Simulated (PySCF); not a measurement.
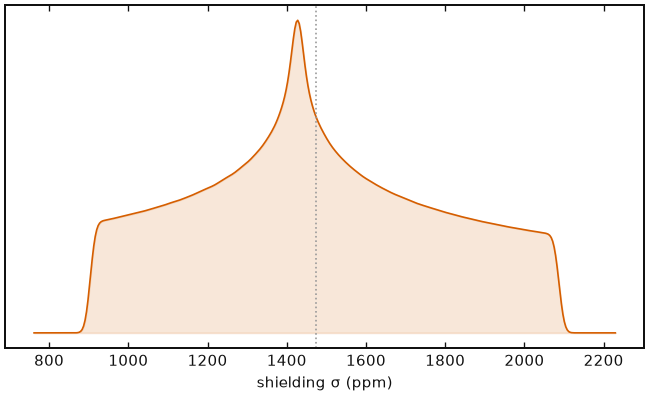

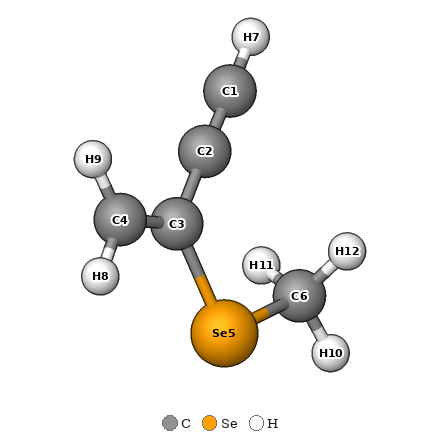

Static powder pattern (⁷⁷Se) from GIAO shielding tensors of C₅H₆Se, SMILES C#CC(=C)[Se]C, PBE0/pcSseg-1 with PySCF, at a GFN2-xTB geometry (no frequency check); absolute shielding, one fixed geometry of the isolated molecule without any motion, no dipolar terms. The dotted line is the isotropic value; skew is 3(σiso − σ22)/span.

Question: The pattern belongs to Se5. Give the principal values, span and skew.

Answer: Se5: σ11, σ22, σ33 = 904, 1427, 2087 ppm, isotropic 1473, span 1183 ppm, skew 0.12.

Known limits of this run: the tight-binding geometry is rougher than a DFT one and adds to the error; relativity, spin-orbit coupling included, is left out, which matters for Se nuclei and their neighbours; one conformer of a flexible molecule.

Cost: the PBE0/pcSseg-1 NMR shielding run behind this (12 atoms in its input) took 8.5 s on one thread of AMD EPYC 9R45, with a peak memory of 0.78 GiB. The host was shared with other jobs.
